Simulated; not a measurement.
## Scatterers in a linear Cu chain

Aim: how strongly do single defects scatter electrons in this chain?

Method: DFT LDA, plane waves, PAW; relaxation of a chain's period, in the first sound run; inputs show where later runs differ.

## (1) Set-up

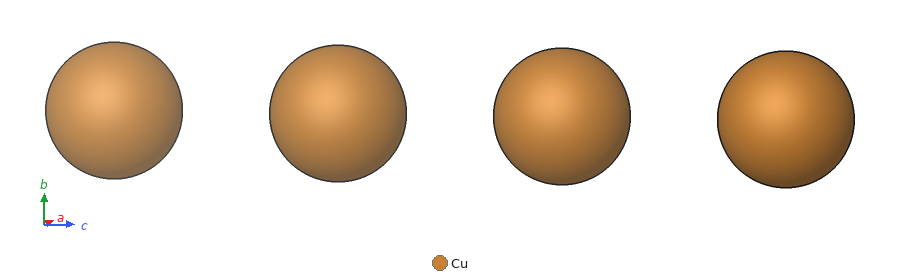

Start, viewed from the side, with the c axis across the page; copper orange. 1×1×3 cells are drawn. Some periodic images of atoms are drawn too.

The cell holds 1 atom: 1 Cu. Its edges and angles: a = 7.500 Å, b = 7.500 Å, c = 2.455 Å, α = 90.0°, β = 90.0°, γ = 90.0°. Vacuum lies along a and b. The structure's axis is c.

## (2) Relaxing the period

Band widths follow the bond lengths, so the chain is relaxed first. The atoms and the third cell vector are free; the box across stays fixed as vacuum. Moments are seeded so that a magnetic state can form if it lies lower. A Fermi-Dirac smearing is set since the result may be a metal. The pressure printed is a third of the stress's trace over the whole box, vacuum included; only the stress along the axis is relaxed.

Input file input.yaml:

```yaml
crystal:
  lattice:
    - [7.5, 0.0, 0.0]
    - [0.0, 7.5, 0.0]
    - [0.0, 0.0, 2.4552]
  atoms:
    - { symbol: Cu, position: [0.5, 0.5, 0.0], spin: 0.5 }
magnetization:
  spin_polarized: true
kpoints:
  mp_grid: { grid: [1, 1, 33] }
scf:
  occupations: { method: fermi_dirac, width: 0.05 }
hamiltonian:
  xc: lda
relax:
  cell: { fix: [a, b, alpha, beta, gamma] }
  max_steps: 60
```

Launch:

```sh
$ dft run input.yaml --threads 4 --pin off --max-ram 8192MiB --backend cpu --events-out ev --progress --plain --runs-dir out
```

Numbers of over 12 decimals in the logs are rounded to 6 here.

Output:

```text
Engine: dft, x86_64-unknown-linux-gnu
Pseudopotentials: kind: paw
Pseudopotential: Cu, paw, valence charge 19, recommended cutoff 420 eV (normal), Cu.paw
Functional definition: SPW92
  exchange = slater_x
  correlation = pw_c
Crystal: 1 atoms, lattice volume = 138.105 Å³
Basis set: ecut = 420 eV, 2681 PW (Γ)
Bands: 14, of which v1, the nominal top of the filled ones, is band 10 counted from 1 (9 counted from 0)
Symmetry: 16 space group operations
Space group: P4/mmm (ITA 123), of the structure as read, at distance tolerance 5.2e-5 Å
Magnetic group: BNS 123.339 (UNI 999), of the structure as read, at distance tolerance 5.2e-5 Å
k-points: 17 of 33
Non-local potential: Cu, projectors of the file, l = 0: 3, l = 1: 2, l = 2: 3, l = 3: 1
PAW form: soft (Blöchl's): semilocal exchange-correlation on the pseudo side does not see the compensation charge
PAW frozen core: Cu, regenerated for the run's functional, and the local potential with it (the file was generated under x = pbe(κ = 0.804, μ = 0.219515), c = pbe(β = 0.066725))
PAW one-centre angular grid: Cu, 590 points (default); XC on 64 Gauss nodes
Initial density: superposition of atomic densities (neutral atoms: chi_scale 0, normalization atom)
Starting moments: Σ|m| = 0.5 μB on 1 of 1 site
Initial wavefunctions: pseudopotential atomic-orbital guess
Functional: x = slater, c = lda
SCF iter   1: F=—  HF=-6553.202377 eV  |F-HF|=—  |Δ(HF+E_count)|=         —  Δρ=3.08e-2 (↑3.08e-2 ↓2.16e-2)  dr2=2.26e0  dr2_m=4.34e-2  M=0.345 μB ∫|m|=0.356 μB  β_m=0.30  ethr=3.10e-3  ⟨swp⟩=4.9  Hψ=2693  notcnv=0
preconditioner: auto → LDOS  [metal: Δε(μ)=0.044 eV  Ē_g=6.045 eV  σ=0.050 eV  W_gap=0.22  n_scr=20 (ndim 8)  ℏωp=10.5 eV  f_vac=0.741  D(μ)=2.74/eV (n_scr^D=20)]
spin=Collinear: LDOS preconditioning applied to the charge; magnetization (m = ρ↑ − ρ↓) channel mixes plain (no charge-response kernel on spin).
SCF iter   2: F=—  HF=-6552.961695 eV  |F-HF|=—  |Δ(HF+E_count)|=   2.41e-1  Δρ=1.77e-2 (↑1.77e-2 ↓5.25e-3)  dr2=2.25e-1  dr2_m=1.46e-1  M=0.170 μB ∫|m|=0.194 μB  β_m=0.30  ethr=3.10e-3  ⟨swp⟩=2.0  Hψ=1063  notcnv=0  defer=6
SCF iter   3: F=—  HF=-6552.954043 eV  |F-HF|=—  |Δ(HF+E_count)|=   7.65e-3  Δρ=1.32e-2 (↑1.32e-2 ↓4.85e-3)  dr2=1.06e-1  dr2_m=9.56e-2  M=0.149 μB ∫|m|=0.168 μB  β_m=0.30  ethr=1.19e-3  ⟨swp⟩=1.0  Hψ=470  notcnv=0  defer=6
SCF iter   4: F=—  HF=-6552.951182 eV  |F-HF|=—  |Δ(HF+E_count)|=   2.86e-3  Δρ=8.58e-3 (↑8.40e-3 ↓8.58e-3)  dr2=8.01e-3  dr2_m=8.97e-2  M=0.108 μB ∫|m|=0.115 μB  β_m=0.30  ethr=5.56e-4  ⟨swp⟩=1.4  Hψ=505  notcnv=0  defer=6
SCF iter   5: F=—  HF=-6552.963327 eV  |F-HF|=—  |Δ(HF+E_count)|=   1.21e-2  Δρ=7.90e-3 (↑6.48e-3 ↓7.90e-3)  dr2=1.94e-3  dr2_m=6.53e-2  M=0.079 μB ∫|m|=0.087 μB  β_m=0.30  ethr=4.22e-5  ⟨swp⟩=2.4  Hψ=794  notcnv=0  defer=6
SCF iter   6: F=—  HF=-6552.966914 eV  |F-HF|=—  |Δ(HF+E_count)|=   3.59e-3  Δρ=6.33e-3 (↑4.85e-3 ↓6.33e-3)  dr2=2.16e-3  dr2_m=3.95e-2  M=0.067 μB ∫|m|=0.076 μB  β_m=0.30  ethr=1.02e-5  ⟨swp⟩=1.8  Hψ=504  notcnv=0  defer=6
SCF iter   7: F=—  HF=-6552.968888 eV  |F-HF|=—  |Δ(HF+E_count)|=   1.97e-3  Δρ=4.26e-3 (↑4.26e-3 ↓3.32e-3)  dr2=8.55e-4  dr2_m=1.82e-2  M=0.073 μB ∫|m|=0.078 μB  β_m=0.30  ethr=1.02e-5  ⟨swp⟩=2.1  Hψ=719  notcnv=0  defer=6
SCF iter   8: F=—  HF=-6552.969859 eV  |F-HF|=—  |Δ(HF+E_count)|=   9.72e-4  Δρ=3.60e-3 (↑3.06e-3 ↓3.60e-3)  dr2=2.81e-4  dr2_m=1.40e-2  M=0.058 μB ∫|m|=0.064 μB  β_m=0.30  ethr=4.50e-6  ⟨swp⟩=1.5  Hψ=585  notcnv=0  defer=6
SCF iter   9: F=—  HF=-6552.970586 eV  |F-HF|=—  |Δ(HF+E_count)|=   7.27e-4  Δρ=2.88e-3 (↑2.40e-3 ↓2.88e-3)  dr2=2.22e-4  dr2_m=8.79e-3  M=0.052 μB ∫|m|=0.057 μB  β_m=0.30  ethr=1.48e-6  ⟨swp⟩=1.6  Hψ=556  notcnv=0  defer=6
Mixer restart at iter 9: flushing history
spin-set hold released at iteration 9 (site moments contracting): the magnetisation degrees of freedom join the quasi-Newton model from the next iteration; the mixer history was flushed
SCF iter  10: F=—  HF=-6552.971044 eV  |F-HF|=—  |Δ(HF+E_count)|=   4.58e-4  Δρ=2.27e-3 (↑1.95e-3 ↓2.27e-3)  dr2=1.19e-4  dr2_m=5.63e-3  M=0.047 μB ∫|m|=0.052 μB  β_m=0.54  ethr=1.17e-6  ⟨swp⟩=1.6  Hψ=561  notcnv=0  defer=6
SCF iter  11: F=—  HF=-6552.971979 eV  |F-HF|=—  |Δ(HF+E_count)|=   9.35e-4  Δρ=1.02e-3 (↑4.55e-4 ↓1.02e-3)  dr2=2.90e-4  dr2_m=6.80e-4  M=0.022 μB ∫|m|=0.025 μB  β_m=0.53  ethr=6.28e-7  ⟨swp⟩=2.0  Hψ=710  notcnv=0  defer=6
SCF iter  12: F=—  HF=-6552.972052 eV  |F-HF|=—  |Δ(HF+E_count)|=   7.32e-5  Δρ=3.74e-4 (↑3.74e-4 ↓2.63e-4)  dr2=1.03e-5  dr2_m=1.27e-4  M=0.013 μB ∫|m|=0.015 μB  β_m=0.76  ethr=6.28e-7  ⟨swp⟩=2.2  Hψ=725  notcnv=0  defer=6
SCF iter  13: F=—  HF=-6552.972106 eV  |F-HF|=—  |Δ(HF+E_count)|=   5.36e-5  Δρ=1.92e-4 (↑1.92e-4 ↓6.26e-5)  dr2=1.51e-5  dr2_m=2.00e-5  M=0.006 μB ∫|m|=0.006 μB  β_m=0.88  ethr=5.42e-8  ⟨swp⟩=2.0  Hψ=725  notcnv=0  defer=6
SCF iter  14: F=—  HF=-6552.972119 eV  |F-HF|=—  |Δ(HF+E_count)|=   1.31e-5  Δρ=1.02e-4 (↑1.02e-4 ↓7.53e-5)  dr2=2.75e-5  dr2_m=2.36e-7  M=0.001 μB ∫|m|=0.001 μB  β_m=0.72  ethr=5.42e-8  ⟨swp⟩=2.1  Hψ=613  notcnv=0  defer=6
SCF iter  15: F=—  HF=-6552.972115 eV  |F-HF|=—  |Δ(HF+E_count)|=   3.75e-6  Δρ=1.95e-5 (↑1.95e-5 ↓1.04e-5)  dr2=1.16e-7  dr2_m=2.79e-7  M=0.001 μB ∫|m|=0.001 μB  β_m=0.81  ethr=5.42e-8  ⟨swp⟩=2.0  Hψ=644  notcnv=0  defer=6
SCF iter  16: F=—  HF=-6552.972115 eV  |F-HF|=—  |Δ(HF+E_count)|=   1.31e-7  Δρ=2.37e-6 (↑2.37e-6 ↓2.15e-6)  dr2=6.63e-10  dr2_m=6.33e-9  M=0.000 μB ∫|m|=0.000 μB  β_m=0.90  ethr=5.26e-10  ⟨swp⟩=3.5  Hψ=1324  notcnv=0
SCF iter  17: F=—  HF=-6552.972115 eV  |F-HF|=—  |Δ(HF+E_count)|=   3.86e-9  Δρ=3.34e-7 (↑3.34e-7 ↓5.67e-8)  dr2=1.27e-10  dr2_m=2.90e-11  M=-0.000 μB ∫|m|=0.000 μB  β_m=0.86  ethr=3.49e-12  ⟨swp⟩=3.0  Hψ=1125  notcnv=0
SCF iter  18: F=-6552.972115 eV  HF=-6552.972115 eV  |F-HF|=9.09e-13  |Δ(HF+E_count)|=  9.09e-13  Δρ=5.62e-8 (↑5.62e-8 ↓8.24e-9)  dr2=2.15e-12  dr2_m=1.23e-12  M=-0.000 μB ∫|m|=0.000 μB  ethr=1.00e-12  ⟨swp⟩=2.0  Hψ=881  notcnv=0
WARN: the starting moments were not kept: the SCF closed with an absolute magnetisation of 1.3e-6 μB, where they sum to 0.5 μB in size (1 site). That is at most 0.1 of that sum. Measured as dr2_m measures the in/out step, that magnetisation stands 4.0e-12 eV from none, at or under the dr2_threshold of 1.0e-7 eV: it is no larger than a step whose dr2_m would equal this threshold. The system may hold no moment; this SC [...]
SCF 1 converged in 18 iterations: F = -6552.972115 eV  dr2 = 2.15e-12
[...]
iter 10 did not close the SCF: its close was put off for a magnetic moment that had not settled (scf_convergence_deferred on its scf_iter line)
SCF iter  10: F=-6553.117302 eV  HF=-6553.117302 eV  |F-HF|=2.31e-9  |Δ(HF+E_count)|=   2.02e-8  Δρ=1.84e-6 (↑1.03e-6 ↓1.84e-6)  dr2=9.05e-9  dr2_m=4.45e-10  M=0.000 μB ∫|m|=0.000 μB  β_m=0.94  ethr=1.98e-10  ⟨swp⟩=3.9  Hψ=1364  notcnv=0
iter 11 did not close the SCF: its close was put off for a magnetic moment that had not settled (scf_convergence_deferred on its scf_iter line)
SCF iter  11: F=-6553.117302 eV  HF=-6553.117302 eV  |F-HF|=1.83e-10  |Δ(HF+E_count)|=   2.38e-9  Δρ=5.39e-7 (↑5.39e-7 ↓1.13e-7)  dr2=6.66e-10  dr2_m=7.66e-11  M=0.000 μB ∫|m|=0.000 μB  β_m=0.97  ethr=4.76e-11  ⟨swp⟩=2.1  Hψ=1504  notcnv=0
SCF iter  12: F=-6553.117302 eV  HF=-6553.117302 eV  |F-HF|=1.82e-12  |Δ(HF+E_count)|=  3.18e-11  Δρ=4.36e-8 (↑3.10e-8 ↓4.36e-8)  dr2=3.41e-12  dr2_m=9.88e-13  M=0.000 μB ∫|m|=0.000 μB  ethr=3.51e-12  ⟨swp⟩=1.7  Hψ=1350  notcnv=0
the starting moments were not kept: the SCF closed with an absolute magnetisation of 3.8e-6 μB, where they sum to 0.5 μB in size (1 site). That is at most 0.1 of that sum. Measured as dr2_m measures the in/out step, that magnetisation stands 3.0e-11 eV from none, at or under the dr2_threshold of 1.0e-7 eV: it is no larger than a step whose dr2_m would equal this threshold.
SCF 3 converged in 12 iterations: F = -6553.117302 eV  dr2 = 3.41e-12
relax step   3: F+E_penalty+E_count = -6553.11730215 eV  Δ(F+E_penalty+E_count) = -6.408e-2 eV  max|allowed force component| = 0.000e0 eV/Å  Δτ_max = 0.0000 Å  P = -0.270 GPa  Ω = 126.417 Å³  energy of the carried Pulay correction = +7.964e-4 eV  fix = [a, b, alpha, beta, gamma]  reactions: a -0.095, b -0.095 GPa  (12 SCF iters, dr2 threshold 1.00e-7 eV, accepted)
[...]
relax step   4: F+E_penalty+E_count = -6553.12031438 eV  Δ(F+E_penalty+E_count) = -3.012e-3 eV  max|allowed force component| = 0.000e0 eV/Å  Δτ_max = 0.0000 Å  P = +0.037 GPa  Ω = 123.848 Å³  energy of the carried Pulay correction = +9.781e-4 eV  fix = [a, b, alpha, beta, gamma]  reactions: a -0.094, b -0.094 GPa  (11 SCF iters, dr2 threshold 1.00e-7 eV, accepted)
[...]
relax step   5: F+E_penalty+E_count = -6553.12097951 eV  Δ(F+E_penalty+E_count) = -6.651e-4 eV  max|allowed force component| = 0.000e0 eV/Å  Δτ_max = 0.0000 Å  P = -0.058 GPa  Ω = 124.583 Å³  energy of the carried Pulay correction = +9.259e-4 eV  fix = [a, b, alpha, beta, gamma]  reactions: a -0.094, b -0.094 GPa  (10 SCF iters, dr2 threshold 1.00e-7 eV, accepted)
Initial wavefunctions: pseudopotential atomic-orbital guess (no wavefunctions were taken with the density)
iter 1 solved again at ethr=2.82e-7 eV; its pass at ethr=3.10e-3 eV (dr2=5.35e-5 eV) is discarded
SCF iter   1: F=—  HF=-6553.120207 eV  |F-HF|=—  |Δ(HF+E_count)|=         —  Δρ=4.65e-5 (↑4.65e-5 ↓4.65e-5)  dr2=1.30e-6  dr2_m=4.53e-12  M=0.000 μB ∫|m|=0.000 μB  β_m=0.30  ethr=2.82e-7  ⟨swp⟩=3.1  Hψ=3946  notcnv=0
preconditioner: auto → LDOS  [metal: Δε(μ)=0.109 eV  Ē_g=7.430 eV  σ=0.050 eV  W_gap=0.49  n_scr=20 (ndim 8)  ℏωp=11.0 eV  f_vac=0.757  D(μ)=1.75/eV (n_scr^D=8)]
spin=Collinear: LDOS preconditioning applied to the charge; magnetization (m = ρ↑ − ρ↓) channel mixes plain (no charge-response kernel on spin).
SCF iter   2: F=—  HF=-6553.120210 eV  |F-HF|=—  |Δ(HF+E_count)|=   3.34e-6  Δρ=4.37e-5 (↑4.37e-5 ↓4.37e-5)  dr2=4.72e-6  dr2_m=3.79e-12  M=0.000 μB ∫|m|=0.000 μB  β_m=0.30  ethr=6.86e-9  ⟨swp⟩=2.2  Hψ=732  notcnv=0
SCF iter   3: F=—  HF=-6553.120210 eV  |F-HF|=—  |Δ(HF+E_count)|=   5.07e-8  Δρ=2.94e-5 (↑2.94e-5 ↓2.94e-5)  dr2=2.08e-6  dr2_m=3.45e-12  M=0.000 μB ∫|m|=0.000 μB  β_m=0.63  ethr=6.86e-9  ⟨swp⟩=1.0  Hψ=476  notcnv=0
SCF iter   4: F=—  HF=-6553.120210 eV  |F-HF|=—  |Δ(HF+E_count)|=   1.08e-8  Δρ=9.04e-6 (↑9.04e-6 ↓8.95e-6)  dr2=3.52e-7  dr2_m=2.42e-12  M=0.000 μB ∫|m|=0.000 μB  β_m=0.61  ethr=6.86e-9  ⟨swp⟩=1.0  Hψ=476  notcnv=0
SCF iter   5: F=—  HF=-6553.120210 eV  |F-HF|=—  |Δ(HF+E_count)|=   1.87e-8  Δρ=9.79e-7 (↑9.26e-7 ↓9.79e-7)  dr2=1.35e-9  dr2_m=1.85e-12  M=0.000 μB ∫|m|=0.000 μB  β_m=0.77  ethr=1.85e-9  ⟨swp⟩=1.9  Hψ=594  notcnv=0
SCF iter   6: F=—  HF=-6553.120210 eV  |F-HF|=—  |Δ(HF+E_count)|=   1.26e-9  Δρ=4.27e-7 (↑3.63e-7 ↓4.27e-7)  dr2=4.18e-10  dr2_m=1.38e-12  M=0.000 μB ∫|m|=0.000 μB  β_m=0.80  ethr=7.12e-12  ⟨swp⟩=1.3  Hψ=496  notcnv=0
SCF iter   7: F=-6553.120210 eV  HF=-6553.120210 eV  |F-HF|=7.28e-12  |Δ(HF+E_count)|=  1.36e-11  Δρ=3.81e-8 (↑2.36e-8 ↓3.81e-8)  dr2=3.78e-13  dr2_m=9.96e-13  M=0.000 μB ∫|m|=0.000 μB  ethr=1.00e-12  ⟨swp⟩=3.7  Hψ=1919  notcnv=0
the starting moments were not kept: the SCF closed with an absolute magnetisation of 3.2e-6 μB, where they sum to 0.5 μB in size (1 site). That is at most 0.1 of that sum.
SCF 6 converged in 7 iterations: F = -6553.120210 eV  dr2 = 3.78e-13
relax step   6: F+E_penalty+E_count = -6553.12020995 eV  Δ(F+E_penalty+E_count) = +7.696e-4 eV  max|allowed force component| = 0.000e0 eV/Å  Δτ_max = 0.0000 Å  P = -0.059 GPa  Ω = 124.583 Å³  fix = [a, b, alpha, beta, gamma]  reactions: a -0.094, b -0.094 GPa  stress off target by 1.00e-2 GPa on what of the cell is left free  SCF on the basis re-selected at this cell (its energy is not comparable with the rows above)  (7 SCF iters)
basis re-selected at this cell: Δ(F+E_penalty+E_count) = +7.696e-4 eV, ΔP = -0.002 GPa vs the last step (what re-selecting the basis moved, of the pressure what is left beyond the Pulay correction that the steps carried, after the strain that the cell walked since its last selection, with what the two solves' SCF thresholds leave and, on support functions, any second-order correction that the steps lacked; it is no measure of the basis error at this ecutwfc). The dense FFT grid was sized anew with the basis: this SCF ran on 54×54×15 points, the steps before it on 54×54×18, so part of this shift can come from that change (see relax.cell in the input reference). [rest of the remark cut]
SCF converged after 7 iterations
Magnetization: 0.0000 μB (9.5000 up, 9.5000 down)
Absolute magnetization: 0.0000 μB (∫|ρ↑−ρ↓|, with the PAW one-centre terms)
Spin contamination: 0.0000 ħ² per cell (⟨S²⟩ above its minimum at these occupations)
Per-site moments (μB) at R_I (Å): [(3.1082290847122397e-6, 0.913608)]
Free energy (F): -6553.120210 eV
Harris-Foulkes:  -6553.120210 eV  (|F-HF|=7.28e-12)
Internal energy: -6553.104964 eV  (E = F + TS)
E sigma→0 (E₀):  -6553.112587 eV
Entropy (-TS):   -0.015246 eV (-15.246 meV/atom)
Fermi energy:    -3.521204 eV
--- Per-component energies (eV) ---
  E_band       = -705.478443
  E_kinetic    = 300.915330
  E_local      = -9340.917297  (includes V_loc(G=0)·N_el)
  E_nonlocal   = 404.658079
  E_hartree    = 4254.930968
  E_xc         = -85.209408
  E_vxc        = -110.466162  (∫ρ·V_xc dr)
  E_paw        = -1602.732613  (= ΣΔE_a)
  E_vpaw       = -469.530508  (= ΣTr[D̂ρ^β])
  E_aug_tail   = 0.000220  (compensation charges beyond the density's cutoff)
  E_ewald      = -485.199902
  E_core_change = 0.449660  (= ΣΔE_core)
  E_smearing   = -0.015246  (= −TS)
  E_closure    = -0.000000  (closes the sum)
  Σ components = -6553.120210   (vs F -6553.120210, Δ=0.00e0)
--- Forces (eV/Å), atoms counted from 1 ---
  atom   1  Cu     0.00000000     0.00000000     0.00000000
  max |Σ_I F_I| component: 0.00e0 eV/Å
--- Stress (GPa, compression-positive) ---
       -0.093863       0.000000       0.000000
        0.000000      -0.093863       0.000000
        0.000000       0.000000       0.010005
  P = ⅓ Tr σ = -0.0592 GPa (-0.592 kbar)
--- Relaxed structure (5 steps of the walk, 5 accepted, 1 SCFs on fresh bases) ---
  F+E_penalty+E_count = -6553.12020995 eV   max|allowed force component| = 0.000e0 eV/Å   (the final SCF, on the basis selected at the relaxed cell)
  cell:  # Å, volume = 124.5830 Å³
    - [7.5, 0.0, 0.0]
    - [0.0, 7.5, 0.0]
    - [0.0, 0.0, 2.214808]
  atoms:
    - { symbol: Cu, position: [0.5, 0.5, 0.0] }
```

It took 3.5 s on 4 threads of AMD EPYC 9R45, shared host; peak memory 0.42 GiB; 12 s of CPU time.

Relaxation path:

```csv
step,energy less that of the first step (eV),largest force component (eV/Å),pressure (GPa),volume (Å³)
1,0.0000,0.0000,-1.04,138.10
2,-0.0811,0.0000,-0.81,133.15
3,-0.1452,0.0000,-0.27,126.42
4,-0.1482,0.0000,0.04,123.85
5,-0.1489,0.0000,-0.06,124.58
6*,-0.1481,0.0000,-0.06,124.58
```

Relaxation steps marked * repeat the geometry before them on a plane-wave basis chosen anew for their cell, so energy and pressure can jump there.

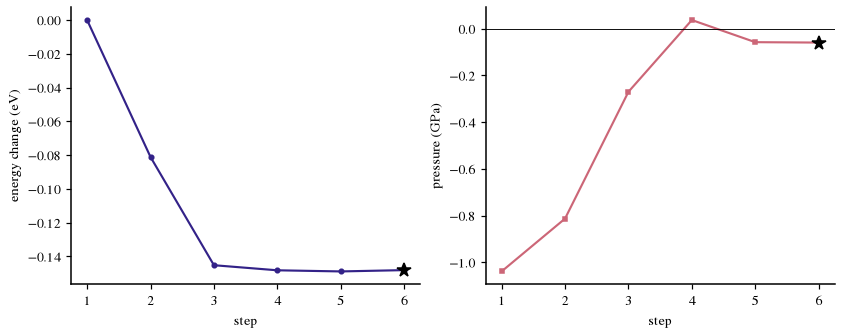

Energy and pressure along the relaxation. Stars mark steps on a basis chosen anew.

```csv
cell as run,before,after,change
c (Å),2.455,2.215,-9.8 %
```

The relaxed structure:

```
Cu
1.0
     7.50000    0.00000    0.00000
     0.00000    7.50000    0.00000
     0.00000    0.00000    2.21481
Cu
1
Cartesian
  3.7500 3.7500 0.0000
```

Numbers from this step:

| Property | Result |
| --- | --- |
| energy at zero smearing | -6553.1126 eV |
| cell length along the wire | 2.215 Å |

The cell's length comes to 2.215 Å with no moment.

(Continued in part 2 of 5.)

[Logs are printed without paths, hosts, clocks, repeated set-up lines and the standing remarks that a program may print on its own settings, such as how far it seeks lower states.]

[Hosts, paths, dates, database ids (printed as entryN), source tags and the programs' standing remarks are cut or masked in the printed files.]
